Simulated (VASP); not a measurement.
# Co: formation energy of interstitial C, part 3 of 4

Aim: the formation energy and local structure of interstitial C in Co.

VASP 6.6.1, plane waves and PAW; the level of theory is named at each step.

So far. Step 2 (Relaxing the host crystal): The run ended after 5 ionic steps, 0.078 eV below its first step, once forces and stress met EDIFFG = -0.02. Step 3 (Relax the host again, on a new basis): The start already met the threshold, so nothing moved.

### 4. The perfect supercell (continued)

Level of this step: PBEsol, spin-polarised from a ferromagnetic start; plane waves and PAW (Co) (VASP).

OUTCAR, selected parts (step 4):

```text
  LATTYP: Found a hexagonal cell.
 ALAT       =     7.3596237459
 C/A-ratio  =     1.0759589451

 Found     15 irreducible k-points:

   k-points           NKPTS =     15   k-points in BZ     NKDIM =     15   number of bands    NBANDS=    234

   dimension x,y,z NGX =    36 NGY =   36 NGZ =   40
   dimension x,y,z NGXF=    72 NGYF=   72 NGZF=   80

   ENCUT  =  400.0 eV  29.40 Ry    5.42 a.u.  12.00 12.00 12.91*2*pi/ulx,y,z

   NELECT =     324.0000    total number of electrons

 E-fermi :  10.7875

 spin component 1
 k-point     1 :       0.0000    0.0000    0.0000
  band No.  band energies     occupation
    ...
    186      10.2943      1.00135
    187      10.2943      1.00135
    188      10.2943      1.00135
    189      10.2943      1.00135
    190      10.6557      0.94471
    191      10.9709     -0.01420
    192      10.9709     -0.01420
    193      10.9709     -0.01420
    194      10.9709     -0.01420
    195      10.9709     -0.01420
    ...

 k-point     2 :       0.2000    0.0000    0.0000
  band No.  band energies     occupation
    ...
    187      10.5454      1.03543
    188      10.5454      1.03543
    189      10.5570      1.03457
    190      10.5570      1.03457
    191      10.7693      0.57686
    192      10.8344      0.30771
    193      10.8344      0.30771
    194      10.8344      0.30771
    195      10.8344      0.30770
    196      11.4642     -0.00001
    ...

 k-point     3 :       0.4000    0.0000    0.0000
  band No.  band energies     occupation
    ...
    184      10.2562      1.00056
    185      10.2928      1.00130
    186      10.2928      1.00130
    187      10.3254      1.00259
    188      10.3493      1.00411
    189      10.8029      0.43504
    190      10.8029      0.43504
    191      10.8029      0.43504
    192      10.8029      0.43504
    193      11.4450     -0.00002
    ...

 k-point     4 :       0.2000    0.2000    0.0000
  band No.  band energies     occupation
    ...
    187      10.4361      1.01613
    188      10.4361      1.01613
    189      10.4361      1.01613
    190      10.5689      1.03228
    191      10.5689      1.03228
    192      11.5173     -0.00000
    193      11.5173     -0.00000
    194      11.5173     -0.00000
    195      11.5173     -0.00000
    196      11.5327     -0.00000
    ...

  Total       -0.6778608     -0.6778608     -1.4657426     -0.0000000     -0.0000000      0.0000000
  in kB       -2.9238692     -2.9238692     -6.3223003     -0.0000000     -0.0000000      0.0000000
  external PRESSURE =      -4.0566796 kB  Pullay stress =       0.0000000 kB

  energy-cutoff  :      400.00
  volume of cell :      371.44
      direct lattice vectors                 reciprocal lattice vectors
     7.359623746  0.000000000  0.000000000     0.135876511  0.078448340  0.000000000
    -3.679811873  6.373621126  0.000000000     0.000000000  0.156896681  0.000000000
     0.000000000  0.000000000  7.918653002     0.000000000  0.000000000  0.126284104

 POSITION                                       TOTAL-FORCE (eV/Angst)
 -----------------------------------------------------------------------------------
      0.00000      0.00000      0.00000         0.000000     -0.000000     -0.000000
      0.00000      0.00000      3.95933         0.000000     -0.000000     -0.000000
     -1.22660      2.12454      0.00000        -0.000000      0.000000     -0.000000
     -1.22660      2.12454      3.95933         0.000000      0.000000     -0.000000
     -2.45321      4.24908      0.00000        -0.000000     -0.000000      0.000000
     -2.45321      4.24908      3.95933        -0.000000     -0.000000      0.000000
      2.45321      0.00000      0.00000         0.000000     -0.000000      0.000000
      2.45321      0.00000      3.95933         0.000000     -0.000000     -0.000000
      1.22660      2.12454      0.00000        -0.000000      0.000000     -0.000000
      1.22660      2.12454      3.95933         0.000000      0.000000     -0.000000
     -0.00000      4.24908      0.00000        -0.000000      0.000000      0.000000
     -0.00000      4.24908      3.95933        -0.000000     -0.000000      0.000000
      4.90642      0.00000      0.00000         0.000000     -0.000000      0.000000
      4.90642      0.00000      3.95933         0.000000     -0.000000     -0.000000
      3.67981      2.12454      0.00000        -0.000000      0.000000     -0.000000
      3.67981      2.12454      3.95933         0.000000      0.000000     -0.000000
      2.45321      4.24908      0.00000        -0.000000      0.000000      0.000000
      2.45321      4.24908      3.95933        -0.000000      0.000000      0.000000
      0.00000      1.41636      1.97966        -0.000000      0.000000     -0.000000
      0.00000      1.41636      5.93899        -0.000000      0.000000     -0.000000
     -1.22660      3.54090      1.97966        -0.000000     -0.000000     -0.000000
     -1.22660      3.54090      5.93899         0.000000     -0.000000     -0.000000
     -2.45321      5.66544      1.97966        -0.000000     -0.000000      0.000000
     -2.45321      5.66544      5.93899         0.000000     -0.000000      0.000000
      2.45321      1.41636      1.97966        -0.000000      0.000000      0.000000
      2.45321      1.41636      5.93899         0.000000      0.000000      0.000000
      1.22660      3.54090      1.97966        -0.000000     -0.000000     -0.000000
      1.22660      3.54090      5.93899         0.000000     -0.000000     -0.000000
     -0.00000      5.66544      1.97966        -0.000000     -0.000000      0.000000
     -0.00000      5.66544      5.93899        -0.000000     -0.000000      0.000000
      4.90642      1.41636      1.97966        -0.000000      0.000000     -0.000000
      4.90642      1.41636      5.93899         0.000000      0.000000      0.000000
      3.67981      3.54090      1.97966         0.000000     -0.000000     -0.000000
      3.67981      3.54090      5.93899         0.000000      0.000000      0.000000
      2.45321      5.66544      1.97966        -0.000000     -0.000000      0.000000
      2.45321      5.66544      5.93899         0.000000     -0.000000      0.000000
 -----------------------------------------------------------------------------------
    total drift:                               -0.000000      0.000000     -0.000000

  FREE ENERGIE OF THE ION-ELECTRON SYSTEM (eV)
  ---------------------------------------------------
  free  energy   TOTEN  =      -278.5744962641 eV

  energy  without entropy=     -278.6041498804  energy(sigma->0) =     -278.58438080

 total charge
# of ion       s       p       d       tot
------------------------------------------
    1        0.511   0.571   7.290   8.372
    2        0.511   0.571   7.290   8.372
    3        0.511   0.571   7.290   8.372
    4        0.511   0.571   7.290   8.372
    5        0.511   0.571   7.290   8.372
    6        0.511   0.571   7.290   8.372
    7        0.511   0.571   7.290   8.372
    8        0.511   0.571   7.290   8.372
    9        0.511   0.571   7.290   8.372
   10        0.511   0.571   7.290   8.372
   11        0.511   0.571   7.290   8.372
   12        0.511   0.571   7.290   8.372
   13        0.511   0.571   7.290   8.372
   14        0.511   0.571   7.290   8.372
   15        0.511   0.571   7.290   8.372
   16        0.511   0.571   7.290   8.372
   17        0.511   0.571   7.290   8.372
   18        0.511   0.571   7.290   8.372
   19        0.511   0.571   7.290   8.372
   20        0.511   0.571   7.290   8.372
   21        0.511   0.571   7.290   8.372
   22        0.511   0.571   7.290   8.372
   23        0.511   0.571   7.290   8.372
   24        0.511   0.571   7.290   8.372
   25        0.511   0.571   7.290   8.372
   26        0.511   0.571   7.290   8.372
   27        0.511   0.571   7.290   8.372
   28        0.511   0.571   7.290   8.372
   29        0.511   0.571   7.290   8.372
   30        0.511   0.571   7.290   8.372
   31        0.511   0.571   7.290   8.372
   32        0.511   0.571   7.290   8.372
   33        0.511   0.571   7.290   8.372
   34        0.511   0.571   7.290   8.372
   35        0.511   0.571   7.290   8.372
   36        0.511   0.571   7.290   8.372
--------------------------------------------------
tot         18.408  20.543 262.440 301.391

 magnetization (x)
# of ion       s       p       d       tot
------------------------------------------
    1       -0.015  -0.051   1.654   1.589
    2       -0.015  -0.051   1.654   1.589
    3       -0.015  -0.051   1.654   1.589
    4       -0.015  -0.051   1.654   1.589
    5       -0.015  -0.051   1.654   1.589
    6       -0.015  -0.051   1.654   1.589
    7       -0.015  -0.051   1.654   1.589
    8       -0.015  -0.051   1.654   1.589
    9       -0.015  -0.051   1.654   1.589
   10       -0.015  -0.051   1.654   1.589
   11       -0.015  -0.051   1.654   1.589
   12       -0.015  -0.051   1.654   1.589
   13       -0.015  -0.051   1.654   1.589
   14       -0.015  -0.051   1.654   1.589
   15       -0.015  -0.051   1.654   1.589
   16       -0.015  -0.051   1.654   1.589
   17       -0.015  -0.051   1.654   1.589
   18       -0.015  -0.051   1.654   1.589
   19       -0.015  -0.051   1.654   1.589
   20       -0.015  -0.051   1.654   1.589
   21       -0.015  -0.051   1.654   1.589
   22       -0.015  -0.051   1.654   1.589
   23       -0.015  -0.051   1.654   1.589
   24       -0.015  -0.051   1.654   1.589
   25       -0.015  -0.051   1.654   1.589
   26       -0.015  -0.051   1.654   1.589
   27       -0.015  -0.051   1.654   1.589
   28       -0.015  -0.051   1.654   1.589
   29       -0.015  -0.051   1.654   1.589
   30       -0.015  -0.051   1.654   1.589
   31       -0.015  -0.051   1.654   1.589
   32       -0.015  -0.051   1.654   1.589
   33       -0.015  -0.051   1.654   1.589
   34       -0.015  -0.051   1.654   1.589
   35       -0.015  -0.051   1.654   1.589
   36       -0.015  -0.051   1.654   1.589
--------------------------------------------------
tot         -0.533  -1.821  59.544  57.190

[... 2 parts as in an earlier step ...]

[... 11 further parts left out ...]
```

Numbers from this step:

| Item | Value |
| --- | --- |
| electronic steps | 16 |
| electrons | 324 |
| free energy (TOTEN) | -278.5745 eV |
| energy at zero smearing | -278.5844 eV |
| moment of the cell, from the last line of the log | 57 μB |

Spin moment in the PAW sphere by element, in μB:

```csv
element,atoms,mean,spread (r.m.s.),least,largest
Co,36,1.59,0.00,1.59,1.59
```

The atoms farthest from the mean of their element:

```csv
atom,"x, y, z (Å)",spin moment in the PAW sphere (μB)
Co1,"0.00, 0.00, 0.00",1.59
Co21,"-1.23, 3.54, 1.98",1.59
Co22,"-1.23, 3.54, 5.94",1.59
Co23,"-2.45, 5.67, 1.98",1.59
Co24,"-2.45, 5.67, 5.94",1.59
Co25,"2.45, 1.42, 1.98",1.59
Co26,"2.45, 1.42, 5.94",1.59
Co20,"0.00, 1.42, 5.94",1.59
```

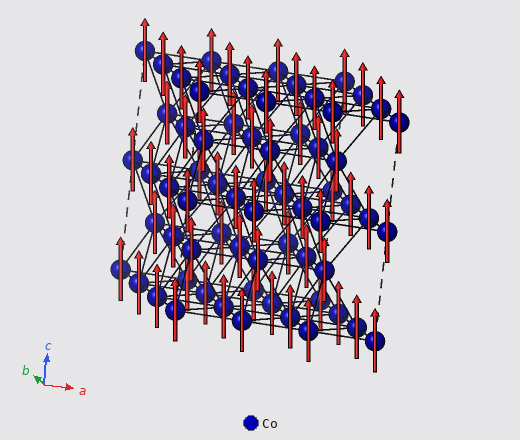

Spin moment in the PAW sphere as arrows, the longest 1.59 μB. Up and down stand for the sign. Arrows give size and sign along the axis of quantisation, drawn up and down the page. Some periodic images of atoms are drawn too.

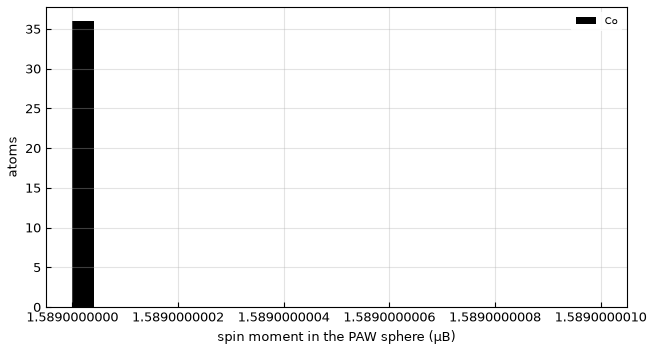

Spin moment in the PAW sphere as a stacked histogram.

The host is treated as a metal, as its relaxation found a gap under 0.3 eV or none, and only the neutral defect is run.

### 5. Reference C

This step: PBEsol; plane waves and PAW (C) (VASP 6.6.1).

System of this step: C. It takes space group Fd-3m (No. 227, cubic). The conventional cell has a = 3.570 Å, b = 3.570 Å, c = 3.570 Å, α = 90.00°, β = 90.00°, γ = 90.00°. C has 4 C at 1.55 Å nearest.

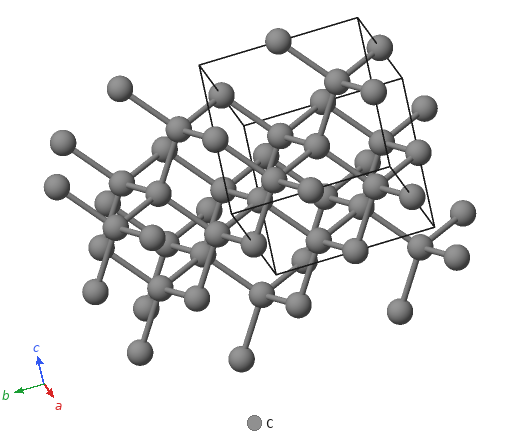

The cell of this step (carbon grey). 2×2×1 conventional cells are drawn. Some periodic images of atoms are drawn too.

The reference for C is its crystal, relaxed at the cutoff of the large cell.

Input file INCAR:

```
SYSTEM = C
PREC = Normal
ENCUT = 400
EDIFF = 1E-05
NELM = 120
ISMEAR = 0
SIGMA = 0.1
LREAL = Auto
ALGO = Fast
GGA = PS
NBANDS = 10
LORBIT = 11
LWAVE = .FALSE.
LCHARG = .FALSE.
KPAR = 8
LASPH = .TRUE.
IBRION = 2
NSW = 25
ISIF = 3
EDIFFG = -0.02
POTIM = 0.4
```

Input file POSCAR:

```
C
1.0
    0.0000000000      1.7850000000      1.7850000000
    1.7850000000      0.0000000000      1.7850000000
    1.7850000000      1.7850000000      0.0000000000
C
2
Direct
    0.0000000000      0.0000000000      0.0000000000
    0.2500000000      0.2500000000      0.2500000000
```

Input file KPOINTS:

```
Automatic mesh
0
Gamma
13 13 13
0 0 0
```

The projector-augmented-wave data sets are C (PBE family, release 64).

Started as:

```
$ mpirun -np 8 vasp_std
```

The program printed:

```text
[banner, memory and clock lines left out]
running    8 mpi-ranks, on    1 nodes
 distrk:  each k-point on    1 cores,    8 groups
 distr:  one band on    1 cores,    1 groups

 POSCAR found type information on POSCAR C
 POSCAR found :  1 types and       2 ions
 [... a notice as in an earlier step ...]

|                                                                             |
|               ----> ADVICE to this user running VASP <----                  |
|                                                                             |
|     You have a (more or less) 'small supercell' and for smaller cells       |
|     it is recommended to use the reciprocal-space projection scheme!        |
|     The real-space optimization is not efficient for small cells and it     |
|     is also less accurate ...                                               |
|     Therefore, set LREAL=.FALSE. in the INCAR file.                         |
|                                                                             |

 [... a notice as in an earlier step ...]

 LDA part: xc-table for (Slater+PW92), standard interpolation
 POSCAR, INCAR and KPOINTS ok, starting setup
 FFT: planning ... GRIDC
 FFT: planning ... GRID_SOFT
 FFT: planning ... GRID
 WAVECAR not read
 entering main loop
       N       E                     dE             d eps       ncg     rms          rms(c)
DAV:   1    -0.443189789700E+01   -0.44319E+01   -0.41853E+03  1754   0.636E+02
DAV:   2    -0.196317558377E+02   -0.15200E+02   -0.14511E+02  2296   0.107E+02
DAV:   3    -0.199059194078E+02   -0.27416E+00   -0.27373E+00  1984   0.113E+01
DAV:   4    -0.199063794862E+02   -0.46008E-03   -0.46006E-03  1818   0.543E-01
DAV:   5    -0.199063799242E+02   -0.43801E-06   -0.43800E-06  1912   0.162E-02    0.562E+00
RMM:   6    -0.194256565575E+02    0.48072E+00   -0.17913E-01  1680   0.309E+00    0.332E+00
RMM:   7    -0.192567879253E+02    0.16887E+00   -0.25611E-01  1680   0.388E+00    0.685E-01
RMM:   8    -0.192575596370E+02   -0.77171E-03   -0.77494E-03  1680   0.902E-01    0.602E-02
RMM:   9    -0.192576196239E+02   -0.59987E-04   -0.60963E-04  1674   0.234E-01    0.245E-02
RMM:  10    -0.192576291606E+02   -0.95367E-05   -0.63049E-05  1651   0.654E-02
   1 F= -.19257629E+02 E0= -.19257629E+02  d E =-.192576E+02
 curvature:   0.00 expect dE= 0.000E+00 dE for cont linesearch  0.000E+00
 trial: gam= 0.00000 g(F)=  0.262E-44 g(S)=  0.258E-01 ort = 0.000E+00 (trialstep = 0.100E+01)
 search vector abs. value=  0.258E-01
 bond charge predicted
       N       E                     dE             d eps       ncg     rms          rms(c)
DAV:   1    -0.192651555932E+02   -0.75360E-02   -0.40444E-01  1862   0.552E+00    0.588E-01
RMM:   2    -0.192603214300E+02    0.48342E-02   -0.40645E-03  1680   0.564E-01    0.324E-01
RMM:   3    -0.192583616650E+02    0.19598E-02   -0.24195E-03  1680   0.386E-01    0.334E-02
RMM:   4    -0.192583660544E+02   -0.43894E-05   -0.97465E-05  1669   0.105E-01
   2 F= -.19258366E+02 E0= -.19258366E+02  d E =-.736894E-03
 trial-energy change:   -0.000737  1 .order   -0.000151   -0.025811    0.025509
 step:   0.5200(harm=  0.5029)  dis= 0.00000  next Energy=   -19.264423 (dE=-0.679E-02)
 bond charge predicted
       N       E                     dE             d eps       ncg     rms          rms(c)
DAV:   1    -0.192659892312E+02   -0.76276E-02   -0.91460E-02  1790   0.260E+00    0.280E-01
RMM:   2    -0.192649071294E+02    0.10821E-02   -0.89370E-04  1680   0.262E-01    0.155E-01
RMM:   3    -0.192644698939E+02    0.43724E-03   -0.54436E-04  1680   0.182E-01    0.137E-02
RMM:   4    -0.192644702260E+02   -0.33216E-06   -0.22079E-05  1508   0.499E-02
   3 F= -.19264470E+02 E0= -.19264470E+02  d E =-.684107E-02
 curvature:  -0.25 expect dE=-0.827E-07 dE for cont linesearch -0.827E-07
 trial: gam=-0.00356 g(F)=  0.527E-44 g(S)=  0.329E-06 ort = 0.922E-04 (trialstep = 0.904E+00)
 search vector abs. value=  0.104E-09
 reached required accuracy - stopping structural energy minimisation
```

Wall time 3.4 s (8 MPI ranks of AMD EPYC 7R43, shared host); peak memory 0.52 GiB; 20 s of CPU time.

OUTCAR, selected parts (step 5):

```text
   k-points           NKPTS =     84   k-points in BZ     NKDIM =     84   number of bands    NBANDS=     10

   ENCUT  =  400.0 eV  29.40 Ry    5.42 a.u.   4.12  4.12  4.12*2*pi/ulx,y,z

   NELECT =       8.0000    total number of electrons

 E-fermi :  10.4670

 k-point     1 :       0.0000    0.0000    0.0000
  band No.  band energies     occupation
      1     -11.7974      2.00000
      2       9.9826      2.00000
      3       9.9837      2.00000
      4       9.9837      2.00000
      5      15.5671      0.00000
      6      15.5689      0.00000
      7      15.5689      0.00000
      8      23.7255      0.00000
      9      29.1484      0.00000
    ...

  Total       -0.0023845     -0.0023845     -0.0023845      0.0000000     -0.0000000     -0.0000000
  in kB       -0.3427092     -0.3427092     -0.3427092      0.0000000     -0.0000000     -0.0000000
  external PRESSURE =      -0.3427092 kB  Pullay stress =       0.0000000 kB

 POSITION                                       TOTAL-FORCE (eV/Angst)
 -----------------------------------------------------------------------------------
      0.00000      0.00000      0.00000         0.000000      0.000000      0.000000
      0.88652      0.88652      0.88652        -0.000000     -0.000000     -0.000000
 -----------------------------------------------------------------------------------
    total drift:                               -0.000000     -0.000000      0.000000

  FREE ENERGIE OF THE ION-ELECTRON SYSTEM (eV)
  ---------------------------------------------------
  free  energy   TOTEN  =       -19.2644702260 eV

  energy  without entropy=      -19.2644702260  energy(sigma->0) =      -19.26447023

[... 1 part as in an earlier step ...]

[... 15 further parts left out ...]
```

CONTCAR:

```
C
   1.00000000000000
    -0.0000000000000000    1.7730391950963442    1.7730391950963442
     1.7730391950963442    0.0000000000000000    1.7730391950963442
     1.7730391950963442    1.7730391950963442    0.0000000000000000
  C
     2
Direct
     0.0000000000000000    0.0000000000000000    0.0000000000000000
     0.2500000000000000    0.2500000000000000    0.2500000000000000
```

The gap is read on the k-mesh alone, so it is an upper bound where the band edges lie off the mesh. The run keeps the 48 symmetry operations of its start, so it cannot find a distortion of lower symmetry.

The steps of the relaxation:

```csv
step,energy less that of the first step (eV),largest force (eV/Å),pressure (GPa),volume (Å³)
1,0.0000,0.0000,-9.41,11.37
2,-0.0007,0.0000,9.66,10.94
3,-0.0068,0.0000,-0.03,11.15
```

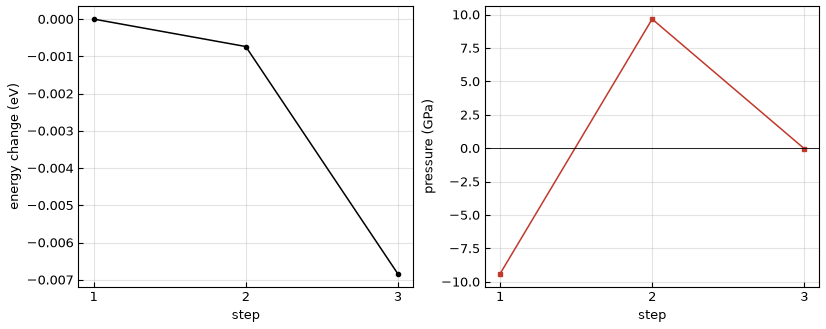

Energy and pressure along the relaxation.

```csv
"conventional cell, symmetrised",before,after,change
a (Å),3.570,3.546,-0.7 %
b (Å),3.570,3.546,-0.7 %
c (Å),3.570,3.546,-0.7 %
volume (Å³/atom),5.69,5.57,-2.0 %
```

Final coordinates:

```
C
1.0
     0.00000    1.77304    1.77304
     1.77304    0.00000    1.77304
     1.77304    1.77304    0.00000
C
2
Direct
  0.00000 0.00000 0.00000
  0.25000 0.25000 0.25000
```

This step gave:

```
electronic steps               : 18
electrons                      : 8
free energy (TOTEN)            : -19.26 eV
Fermi energy                   : 10.47 eV
metallic                       : no
gap on the k-mesh              : 4.030 eV
least direct gap on the k-mesh : 5.583 eV
```

The run ended after 3 ionic steps, 0.007 eV below its first step, once forces and stress met EDIFFG = -0.02.

Energy at zero smearing: -19.26447 eV.

(Continued in part 4 of 4.)

[Lines on the potential files, build, host, timing and source positions are cut from VASP's logs without a mark.]

[Logs are printed without paths, hosts, clocks, repeated set-up lines and the standing remarks that a program may print on its own settings, such as how far it seeks lower states.]

[Hosts, paths, dates, database ids (printed as entryN), source tags and the programs' standing remarks are cut or masked in the printed files.]

[Runs that stopped without an error message from VASP are left out.]

[In band tables of VASP the shares of atoms and orbitals are scaled to a sum of 1 inside the atoms' spheres.]
